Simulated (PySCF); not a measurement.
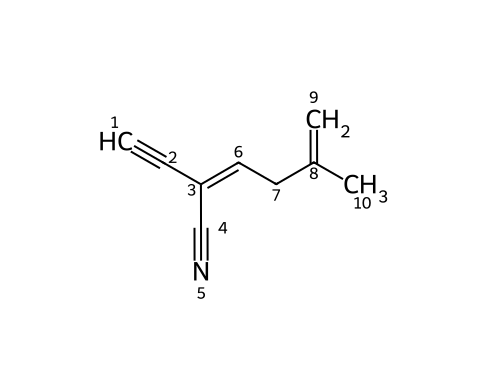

Skeletal drawing with numbered atoms; wedges and dashes mark any stereocentres. The configuration is that of a computed structure (PBE0-D3(BJ)/def2-SVP).

**Give the R/S and E/Z labels.**

C3=C6: Z.

Run time: the PBE0-D3(BJ)/def2-SVP geometry optimisation behind this (19 atoms in its input) took 3.5 min (wall time) on one thread of Intel Xeon Platinum 8259CL, with a peak memory of 0.77 GiB. The host was shared, so the time is rough.
